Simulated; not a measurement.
**Geometry relaxation, with input and output: C4H14O7**

The run: geometry relaxation of C4H14O7, SMILES O.O.O.O=CCO.O=CCO. Method and program: RKS PBE0-D4/def2-TZVP.

Figures and captions count atoms from 1; the log counts them from 0 in places.

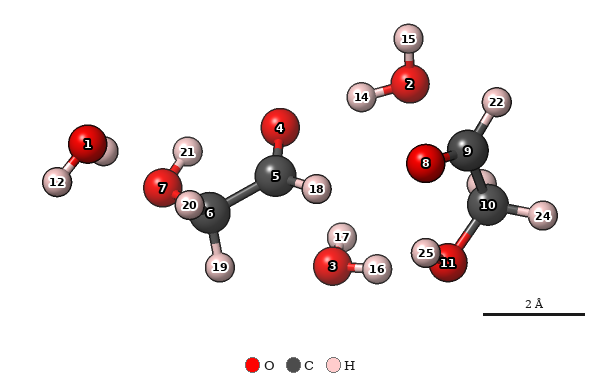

*The starting structure (ball-and-stick view, seen on its broad side; atoms are numbered from 1 in the order of the input).*

## Input
```yaml
crystal:
  periodic: [false, false, false]
  atoms:
    - { symbol: O, position_ang: [3.8243328, -1.10016326, -3.07653596] }
    - { symbol: O, position_ang: [-1.97894724, -1.76427139, 0.57958542] }
    - { symbol: O, position_ang: [-0.9337798, 1.82410657, -0.70690656] }
    - { symbol: O, position_ang: [-0.21337059, -1.01064353, -1.34711983] }
    - { symbol: C, position_ang: [0.57256799, -0.1657077, -0.90346456] }
    - { symbol: C, position_ang: [1.53776685, 0.50025275, -1.84018482] }
    - { symbol: O, position_ang: [1.29932271, 0.10465682, -3.17335907] }
    - { symbol: O, position_ang: [0.1775298, -0.5553762, 2.5583093] }
    - { symbol: C, position_ang: [-1.03586383, -0.66391675, 2.68912275] }
    - { symbol: C, position_ang: [-1.92157444, 0.54645929, 2.46794695] }
    - { symbol: O, position_ang: [-1.13341037, 1.62931181, 2.02480405] }
    - { symbol: H, position_ang: [4.37984226, -0.3894713, -3.44642766] }
    - { symbol: H, position_ang: [2.92459453, -0.82667642, -3.37534269] }
    - { symbol: H, position_ang: [-1.36329368, -1.53520488, -0.17120865] }
    - { symbol: H, position_ang: [-1.77326712, -2.70351778, 0.73739684] }
    - { symbol: H, position_ang: [-1.10089325, 1.85274648, 0.27308717] }
    - { symbol: H, position_ang: [-1.72233049, 1.36959499, -1.05692697] }
    - { symbol: H, position_ang: [0.67542923, 0.02423837, 0.19180623] }
    - { symbol: H, position_ang: [1.44079674, 1.6005228, -1.70565122] }
    - { symbol: H, position_ang: [2.57275839, 0.19717557, -1.53934565] }
    - { symbol: H, position_ang: [0.54482869, -0.52939974, -3.09913133] }
    - { symbol: H, position_ang: [-1.51884271, -1.59368276, 3.08426814] }
    - { symbol: H, position_ang: [-2.70414512, 0.27617332, 1.72816073] }
    - { symbol: H, position_ang: [-2.43877068, 0.77609776, 3.43352278] }
    - { symbol: H, position_ang: [-0.20831066, 1.30721518, 2.18908457] }
basis:
  gaussian: { orbitals: def2-TZVP }
hamiltonian:
  xc: pbe0
  dispersion: d4
relax:
  f_tol: 0.004
  max_steps: 150
```

Launched with:
```bash
dft run input.yaml --threads 8 --pin off --max-ram 22528MiB --backend cpu --events-out ev --progress --plain --runs-dir out
```

## The program's output
```
The last accepted step is kept in [file] (removed where the run ends without a failure and the disk answers)
Engine: dft, x86_64-unknown-linux-gnu
Functional definition: PBE0
  parameter a = 0.25
  parameter kappa = 0.804
  parameter beta = 0.06672455060314922
  exchange = (1 - a)*pbe_x(kappa = kappa, mu = beta*pi^2/3) + a*exact_x
  correlation = pbe_c(beta = beta)
2393 factors; their error is unknown
mean field evaluation 1: about -18673.2716 eV, gradient 1.1e2 eV
mean field evaluation 2: about -18654.3215 eV, gradient 1.5e2 eV
mean field evaluation 4: about -18692.2594 eV, gradient 8.0e0 eV
mean field evaluation 8: about -18692.3715 eV, gradient 4.9e-1 eV
mean field evaluation 16: about -18692.3775 eV, gradient 3.1e-3 eV
mean field -18692.37752198 eV, -686.9322037842 hartree, gradient 1.2e-5 eV, S^2 0.000000; 0 other end points of the search recorded, 0 dependent functions left out
the calculation of the forces begins
reference -18692.37756431 eV, -686.9322053400 hartree; 47, 47 occupied and 378, 378 virtual orbitals, 2393 factors
relax step   1: F+E_penalty+E_count = -18692.79551228 eV  Δ(F+E_penalty+E_count) = +0.000e0 eV  max|allowed force component| = 1.424e0 eV/Å  Δτ_max = 0.0000 Å  (38 SCF iters, accepted)
these checks for a lower state are left out or cut short: starts, cluster_reference, orbital_swaps, neighbouring_geometries, increment
2393 factors; their error is unknown
mean field -18692.54396815 eV, -686.9383205680 hartree, gradient 1.9e-5 eV, S^2 0.000000; 0 other end points of the search recorded, 0 dependent functions left out
[... from here on the field's lines of each further geometry are left out, up to the last ...]
relax step   2: F+E_penalty+E_count = -18692.95325390 eV  Δ(F+E_penalty+E_count) = -1.577e-1 eV  max|allowed force component| = 1.039e0 eV/Å  Δτ_max = 0.1920 Å  (34 SCF iters, accepted)
relax step   3: F+E_penalty+E_count = -18692.98709153 eV  Δ(F+E_penalty+E_count) = -3.384e-2 eV  max|allowed force component| = 1.104e0 eV/Å  Δτ_max = 0.1908 Å  (34 SCF iters, accepted)
relax step   4: F+E_penalty+E_count = -18693.02847721 eV  Δ(F+E_penalty+E_count) = -4.139e-2 eV  max|allowed force component| = 3.136e-1 eV/Å  Δτ_max = 0.2000 Å  (33 SCF iters, accepted)
relax step   5: F+E_penalty+E_count = -18693.03404753 eV  Δ(F+E_penalty+E_count) = -5.570e-3 eV  max|allowed force component| = 2.953e-1 eV/Å  Δτ_max = 0.2000 Å  (34 SCF iters, accepted)
relax step   6: F+E_penalty+E_count = -18693.04409502 eV  Δ(F+E_penalty+E_count) = -1.005e-2 eV  max|allowed force component| = 1.925e-1 eV/Å  Δτ_max = 0.1081 Å  (34 SCF iters, accepted)
relax step   7: F+E_penalty+E_count = -18693.04200953 eV  Δ(F+E_penalty+E_count) = +2.085e-3 eV  max|allowed force component| = 2.110e-1 eV/Å  Δτ_max = 0.1936 Å  (33 SCF iters, rejected (line search))
relax step   8: F+E_penalty+E_count = -18693.05051137 eV  Δ(F+E_penalty+E_count) = -6.416e-3 eV  max|allowed force component| = 4.056e-2 eV/Å  Δτ_max = 0.0621 Å  (35 SCF iters, accepted)
relax step   9: F+E_penalty+E_count = -18693.05147689 eV  Δ(F+E_penalty+E_count) = -9.655e-4 eV  max|allowed force component| = 2.934e-2 eV/Å  Δτ_max = 0.0370 Å  (34 SCF iters, accepted)
relax step  10: F+E_penalty+E_count = -18693.05199682 eV  Δ(F+E_penalty+E_count) = -5.199e-4 eV  max|allowed force component| = 1.368e-2 eV/Å  Δτ_max = 0.0248 Å  (33 SCF iters, accepted)
relax step  11: F+E_penalty+E_count = -18693.05226178 eV  Δ(F+E_penalty+E_count) = -2.650e-4 eV  max|allowed force component| = 7.517e-2 eV/Å  Δτ_max = 0.0504 Å  (33 SCF iters, accepted)
relax step  12: F+E_penalty+E_count = -18693.05246248 eV  Δ(F+E_penalty+E_count) = -2.007e-4 eV  max|allowed force component| = 7.100e-2 eV/Å  Δτ_max = 0.0253 Å  (33 SCF iters, accepted)
relax step  13: F+E_penalty+E_count = -18693.05275150 eV  Δ(F+E_penalty+E_count) = -2.890e-4 eV  max|allowed force component| = 2.673e-2 eV/Å  Δτ_max = 0.0349 Å  (33 SCF iters, accepted)
relax step  14: F+E_penalty+E_count = -18693.05299776 eV  Δ(F+E_penalty+E_count) = -2.463e-4 eV  max|allowed force component| = 5.030e-2 eV/Å  Δτ_max = 0.0769 Å  (34 SCF iters, accepted)
relax step  15: F+E_penalty+E_count = -18693.05306386 eV  Δ(F+E_penalty+E_count) = -6.610e-5 eV  max|allowed force component| = 6.194e-2 eV/Å  Δτ_max = 0.0343 Å  (33 SCF iters, accepted)
relax step  16: F+E_penalty+E_count = -18693.05315573 eV  Δ(F+E_penalty+E_count) = -9.188e-5 eV  max|allowed force component| = 3.880e-2 eV/Å  Δτ_max = 0.0047 Å  (35 SCF iters, accepted)
relax step  17: F+E_penalty+E_count = -18693.05312131 eV  Δ(F+E_penalty+E_count) = +3.442e-5 eV  max|allowed force component| = 3.582e-2 eV/Å  Δτ_max = 0.0090 Å  (34 SCF iters, rejected (line search))
relax step  18: F+E_penalty+E_count = -18693.05321211 eV  Δ(F+E_penalty+E_count) = -5.638e-5 eV  max|allowed force component| = 5.751e-3 eV/Å  Δτ_max = 0.0044 Å  (34 SCF iters, accepted)
relax step  19: F+E_penalty+E_count = -18693.05328855 eV  Δ(F+E_penalty+E_count) = -7.643e-5 eV  max|allowed force component| = 8.334e-3 eV/Å  Δτ_max = 0.0303 Å  (33 SCF iters, accepted)
relax step  20: F+E_penalty+E_count = -18693.05333187 eV  Δ(F+E_penalty+E_count) = -4.333e-5 eV  max|allowed force component| = 2.941e-2 eV/Å  Δτ_max = 0.0460 Å  (34 SCF iters, accepted)
relax step  21: F+E_penalty+E_count = -18693.05335627 eV  Δ(F+E_penalty+E_count) = -2.440e-5 eV  max|allowed force component| = 1.317e-2 eV/Å  Δτ_max = 0.0044 Å  (35 SCF iters, accepted)
relax step  22: F+E_penalty+E_count = -18693.05337394 eV  Δ(F+E_penalty+E_count) = -1.766e-5 eV  max|allowed force component| = 6.788e-3 eV/Å  Δτ_max = 0.0043 Å  (35 SCF iters, accepted)
relax step  23: F+E_penalty+E_count = -18693.05338247 eV  Δ(F+E_penalty+E_count) = -8.531e-6 eV  max|allowed force component| = 5.432e-3 eV/Å  Δτ_max = 0.0084 Å  (34 SCF iters, accepted)
relax step  24: F+E_penalty+E_count = -18693.05338873 eV  Δ(F+E_penalty+E_count) = -6.261e-6 eV  max|allowed force component| = 4.296e-3 eV/Å  Δτ_max = 0.0096 Å  (34 SCF iters, accepted)
the calculation of the forces begins
reference -18692.66654543 eV, -686.9428252000 hartree; 47, 47 occupied and 378, 378 virtual orbitals, 2393 factors
relax step  25: F+E_penalty+E_count = -18693.05339129 eV  Δ(F+E_penalty+E_count) = -2.562e-6 eV  max|allowed force component| = 2.522e-3 eV/Å  Δτ_max = 0.0031 Å  (34 SCF iters, accepted)
```

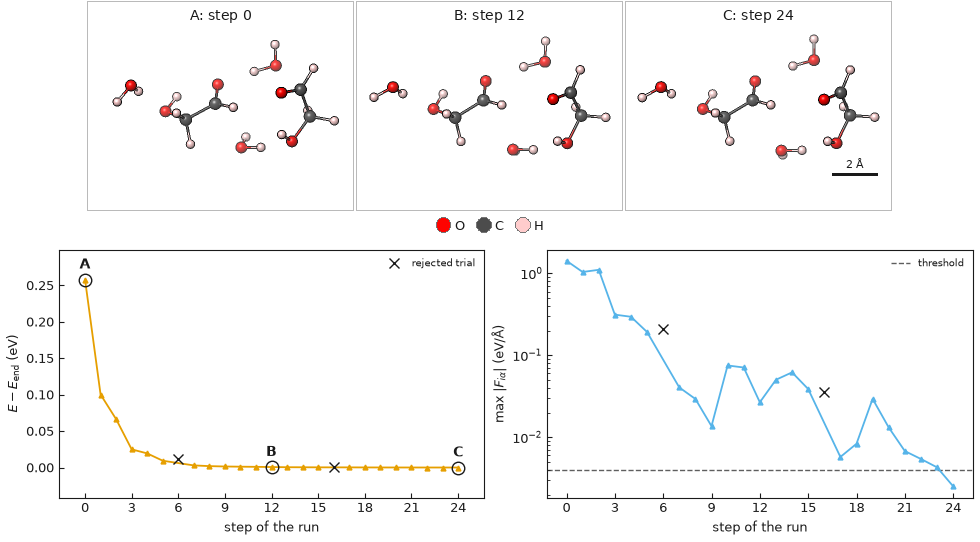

*Frames of the relaxation (ball-and-stick view, seen on its broad side) above the curves, on which the letters mark them (the first geometry is step 0 here and step 1 in the log).*

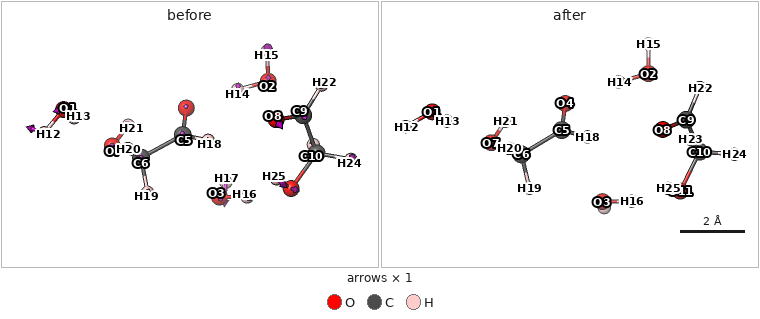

*Before (left) and after (right) the relaxation, at one scale (ball-and-stick view, seen on its broad side). The pink arrows give the displacements, at true length.*

The atom that moves furthest after the best rigid fit is H17 (0.80 Å). By element the largest moves are H 0.80 Å, O 0.42 Å, C 0.23 Å. Distances before and after: O4–C5 1.236 → 1.212 Å, O2–H14 0.998 → 0.974 Å, O11–H25 0.993 → 0.972 Å, C10–H24 1.119 → 1.100 Å. Among the angles that change: H14–O2–H15 102.3° → 105.2°, H16–O3–H17 103.4° → 106.0°, C10–O11–H25 102.7° → 105.0°. Over 24 geometry steps the energy falls by 0.258 eV. Largest force component: 1.4 eV/Å at the start, 0.0025 eV/Å at the end. The line search rejected the trial steps at points 6, 16 (counted from 0) and went back. (Atoms are counted from 1 in the order of the input.)

```
2393 factors; their error is unknown
mean field -18692.66650173 eV, -686.9428235941 hartree, gradient 2.6e-5 eV, S^2 0.000000; 1 other end points of the search recorded, 0 dependent functions left out
the calculation of the forces begins
reference -18692.66654543 eV, -686.9428252000 hartree; 47, 47 occupied and 378, 378 virtual orbitals, 2393 factors
Total energy: -18693.05343499 eV, -686.9570431292 hartree
Atom 0 at     4.009570    -1.034109    -3.384509 Å, force    -0.001693     0.000267     0.000179 eV/Å
Atom 1 at    -1.969533    -2.008716     0.605151 Å, force     0.000268     0.000204     0.000162 eV/Å
Atom 2 at    -0.898899     1.970096    -0.567681 Å, force    -0.000299    -0.000160     0.001795 eV/Å
Atom 3 at    -0.129476    -1.157109    -1.314251 Å, force    -0.001499    -0.001821    -0.001749 eV/Å
Atom 4 at     0.636821    -0.322162    -0.885982 Å, force     0.001559     0.000620     0.002522 eV/Å
Atom 5 at     1.568761     0.398299    -1.796540 Å, force    -0.000043    -0.000061    -0.000390 eV/Å
Atom 6 at     1.394397    -0.001101    -3.128052 Å, force    -0.000067    -0.000029    -0.000303 eV/Å
Atom 7 at     0.199657    -0.234707     2.830716 Å, force    -0.002348    -0.000512    -0.000199 eV/Å
Atom 8 at    -0.972554    -0.517434     2.862497 Å, force     0.000783     0.001035     0.000097 eV/Å
Atom 9 at    -2.013979     0.501927     2.515994 Å, force     0.001892     0.000770    -0.000719 eV/Å
Atom 10 at    -1.414386     1.720620     2.167603 Å, force    -0.001039     0.000249     0.000635 eV/Å
Atom 11 at     4.534720    -0.596979    -4.056905 Å, force     0.000356     0.000106    -0.000404 eV/Å
Atom 12 at     3.101422    -0.726246    -3.527768 Å, force     0.001702    -0.000614     0.000117 eV/Å
Atom 13 at    -1.359445    -1.781050    -0.119553 Å, force    -0.000409    -0.000144     0.000062 eV/Å
Atom 14 at    -2.159944    -2.941370     0.490231 Å, force    -0.000038    -0.000076    -0.000181 eV/Å
Atom 15 at    -1.212699     1.986900     0.353389 Å, force     0.000532     0.000002    -0.001461 eV/Å
Atom 16 at    -1.665237     2.161540    -1.111129 Å, force    -0.000310     0.000005    -0.000185 eV/Å
Atom 17 at     0.696826    -0.084456     0.186519 Å, force     0.000163     0.000393     0.000348 eV/Å
Atom 18 at     1.380078     1.471286    -1.671226 Å, force     0.000160     0.000224    -0.000501 eV/Å
Atom 19 at     2.597670     0.196536    -1.464180 Å, force    -0.000052     0.000485     0.000110 eV/Å
Atom 20 at     0.679931    -0.656981    -3.114445 Å, force    -0.000251     0.000397    -0.000141 eV/Å
Atom 21 at    -1.327413    -1.516664     3.157408 Å, force     0.000242     0.000270    -0.000070 eV/Å
Atom 22 at    -2.609754     0.101448     1.688641 Å, force     0.000299    -0.000093     0.000923 eV/Å
Atom 23 at    -2.683372     0.618658     3.381257 Å, force    -0.000086    -0.000568    -0.000698 eV/Å
Atom 24 at    -0.480193     1.622294     2.418303 Å, force     0.000180    -0.000950     0.000050 eV/Å
Dipole moment:    -0.659837     0.064598     0.229186 e Å
```

## Trajectory as extended XYZ (Å, eV, eV/Å), 4 of the 25 frames kept, from step=1 to step=25
```
25
Properties=species:S:1:pos:R:3:forces:R:3 step=1 energy=-18692.79551
O     3.8243   -1.1002   -3.0765   -0.2265   0.8722  -0.6457
O    -1.9789   -1.7643    0.5796    0.6785  -0.6874  -0.5041
O    -0.9338    1.8241   -0.7069   -0.8714  -0.3178   0.5187
O    -0.2134   -1.0106   -1.3471    0.8679   1.0328   0.5791
C     0.5726   -0.1657   -0.9035   -0.3767  -0.9160  -0.3380
C     1.5378    0.5003   -1.8402    0.1952   0.2385   0.2628
O     1.2993    0.1047   -3.1734   -0.5708  -0.3634   0.5005
O     0.1775   -0.5554    2.5583   -1.4236  -0.1967   0.1331
C    -1.0359   -0.6639    2.6891    0.8752   0.1442   0.2335
C    -1.9216    0.5465    2.4679   -0.3100  -0.2238   0.0715
O    -1.1334    1.6293    2.0248    0.4980  -0.5946   0.3402
H     4.3798   -0.3895   -3.4464   -0.2398  -0.6188   0.2959
H     2.9246   -0.8267   -3.3753    0.5820  -0.3023   0.2561
H    -1.3633   -1.5352   -0.1712   -0.4537  -0.0829   0.5011
H    -1.7733   -2.7035    0.7374   -0.2648   0.6242  -0.0863
H    -1.1009    1.8527    0.2731    0.1612   0.0618  -0.7046
H    -1.7223    1.3696   -1.0569    0.5832   0.3861   0.1312
H     0.6754    0.0242    0.1918   -0.0828  -0.1014  -0.6319
H     1.4408    1.6005   -1.7057    0.0473  -0.5623  -0.1588
H     2.5728    0.1972   -1.5393   -0.5814   0.1684  -0.0639
H     0.5448   -0.5294   -3.0991    0.5413   0.4573  -0.1564
H    -1.5188   -1.5937    3.0843    0.3107   0.5250  -0.2705
H    -2.7041    0.2762    1.7282    0.4083   0.1949   0.3499
H    -2.4388    0.7761    3.4335    0.3269  -0.0700  -0.4913
H    -0.2083    1.3072    2.1891   -0.6744   0.3318  -0.1221
25
Properties=species:S:1:pos:R:3:forces:R:3 step=9 energy=-18693.05148
O     4.0362   -1.0251   -3.2688    0.0044  -0.0026  -0.0042
O    -2.0195   -1.9221    0.5619   -0.0056  -0.0028   0.0024
O    -1.0028    1.9130   -0.6051   -0.0009   0.0017   0.0156
O    -0.1406   -1.1402   -1.3517   -0.0152  -0.0293  -0.0091
C     0.6200   -0.3062   -0.9116    0.0250   0.0023  -0.0006
C     1.5565    0.4247   -1.8086    0.0060   0.0252  -0.0049
O     1.4158    0.0165   -3.1416    0.0027   0.0074   0.0022
O     0.2434   -0.2982    2.7414   -0.0168   0.0086   0.0053
C    -0.9352   -0.5364    2.8367    0.0018  -0.0261  -0.0149
C    -1.9561    0.5231    2.5567   -0.0046  -0.0050   0.0065
O    -1.3329    1.7198    2.1768   -0.0137   0.0097  -0.0062
H     4.5967   -0.6314   -3.9395   -0.0018   0.0008   0.0001
H     3.1387   -0.7195   -3.4709   -0.0024   0.0008   0.0030
H    -1.3893   -1.7258   -0.1548    0.0032   0.0028  -0.0100
H    -2.2673   -2.8396    0.4342    0.0017   0.0045   0.0034
H    -1.2449    1.9555    0.3364   -0.0014   0.0013  -0.0127
H    -1.8311    1.8672   -1.0864    0.0044   0.0045   0.0002
H     0.6728   -0.0788    0.1626   -0.0038   0.0110   0.0173
H     1.3446    1.4953   -1.6919   -0.0008  -0.0121  -0.0042
H     2.5833    0.2461   -1.4578   -0.0080  -0.0083  -0.0002
H     0.6990   -0.6365   -3.1432   -0.0065  -0.0041   0.0043
H    -1.3106   -1.5251    3.1430    0.0042   0.0043   0.0050
H    -2.6147    0.1493    1.7648    0.0145   0.0010   0.0048
H    -2.5690    0.6589    3.4608    0.0116   0.0048  -0.0067
H    -0.3902    1.5859    2.3722    0.0021  -0.0004   0.0037
25
Properties=species:S:1:pos:R:3:forces:R:3 step=17 energy=-18693.05312 accepted=F
O     4.0308   -1.0288   -3.3470   -0.0002  -0.0023   0.0007
O    -2.0004   -1.9676    0.5842    0.0007  -0.0067  -0.0025
O    -0.9359    1.9450   -0.5712   -0.0336   0.0068  -0.0220
O    -0.1235   -1.1633   -1.3204   -0.0043  -0.0046  -0.0006
C     0.6351   -0.3214   -0.8918   -0.0049   0.0119   0.0010
C     1.5660    0.4016   -1.8016    0.0018  -0.0060  -0.0076
O     1.4040   -0.0086   -3.1315    0.0036  -0.0033   0.0024
O     0.2249   -0.2401    2.7796    0.0141   0.0043  -0.0019
C    -0.9464   -0.5203    2.8435   -0.0088  -0.0001  -0.0058
C    -1.9957    0.5037    2.5378   -0.0103  -0.0122   0.0171
O    -1.4068    1.7239    2.1782    0.0092   0.0040   0.0013
H     4.5611   -0.5998   -4.0205    0.0029   0.0013  -0.0022
H     3.1224   -0.7309   -3.5076   -0.0054   0.0021   0.0020
H    -1.3753   -1.7586   -0.1333   -0.0011   0.0002   0.0009
H    -2.2266   -2.8911    0.4598    0.0016   0.0042   0.0010
H    -1.2370    1.9707    0.3539   -0.0008   0.0022  -0.0092
H    -1.7188    2.0862   -1.1078    0.0358  -0.0063   0.0283
H     0.6877   -0.0780    0.1796    0.0040  -0.0032  -0.0005
H     1.3674    1.4738   -1.6864   -0.0052   0.0069   0.0105
H     2.5942    0.2118   -1.4610    0.0053   0.0001  -0.0034
H     0.6909   -0.6659   -3.1184    0.0010  -0.0032  -0.0010
H    -1.2944   -1.5216    3.1401   -0.0026  -0.0007   0.0006
H    -2.6190    0.1108    1.7277   -0.0021  -0.0058  -0.0031
H    -2.6355    0.6132    3.4266    0.0010   0.0092  -0.0086
H    -0.4661    1.6259    2.4031   -0.0016   0.0012   0.0027
25
Properties=species:S:1:pos:R:3:forces:R:3 step=25 energy=-18693.05339
O     4.0096   -1.0341   -3.3845   -0.0017   0.0003   0.0002
O    -1.9695   -2.0087    0.6052    0.0003   0.0002   0.0002
O    -0.8989    1.9701   -0.5677   -0.0003  -0.0002   0.0018
O    -0.1295   -1.1571   -1.3143   -0.0015  -0.0018  -0.0017
C     0.6368   -0.3222   -0.8860    0.0016   0.0006   0.0025
C     1.5688    0.3983   -1.7965    0.0000  -0.0001  -0.0004
O     1.3944   -0.0011   -3.1281   -0.0001   0.0000  -0.0003
O     0.1997   -0.2347    2.8307   -0.0023  -0.0005  -0.0002
C    -0.9726   -0.5174    2.8625    0.0008   0.0010   0.0001
C    -2.0140    0.5019    2.5160    0.0019   0.0008  -0.0007
O    -1.4144    1.7206    2.1676   -0.0010   0.0002   0.0006
H     4.5347   -0.5970   -4.0569    0.0004   0.0001  -0.0004
H     3.1014   -0.7262   -3.5278    0.0017  -0.0006   0.0001
H    -1.3594   -1.7811   -0.1196   -0.0004  -0.0001   0.0001
H    -2.1599   -2.9414    0.4902    0.0000  -0.0001  -0.0002
H    -1.2127    1.9869    0.3534    0.0005   0.0000  -0.0015
H    -1.6652    2.1615   -1.1111   -0.0003   0.0000  -0.0002
H     0.6968   -0.0845    0.1865    0.0002   0.0004   0.0003
H     1.3801    1.4713   -1.6712    0.0002   0.0002  -0.0005
H     2.5977    0.1965   -1.4642   -0.0001   0.0005   0.0001
H     0.6799   -0.6570   -3.1144   -0.0003   0.0004  -0.0001
H    -1.3274   -1.5167    3.1574    0.0002   0.0003  -0.0001
H    -2.6098    0.1014    1.6886    0.0003  -0.0001   0.0009
H    -2.6834    0.6187    3.3813   -0.0001  -0.0006  -0.0007
H    -0.4802    1.6223    2.4183    0.0002  -0.0009   0.0001
```

## Results in brief

- outcome: converged
- total energy: −18693.0534 eV
- mean-field energy: −18692.6665 eV
- SCF solution under orbital rotations: stable
- largest force (length of the vector) at the end: 0.003 eV/Å
- hardware: 8 threads of AMD EPYC (Zen 3), 189 GiB of memory available, shared host
- wall time: 10 min (CPU time 66 min)
- peak memory: 2.2 GiB
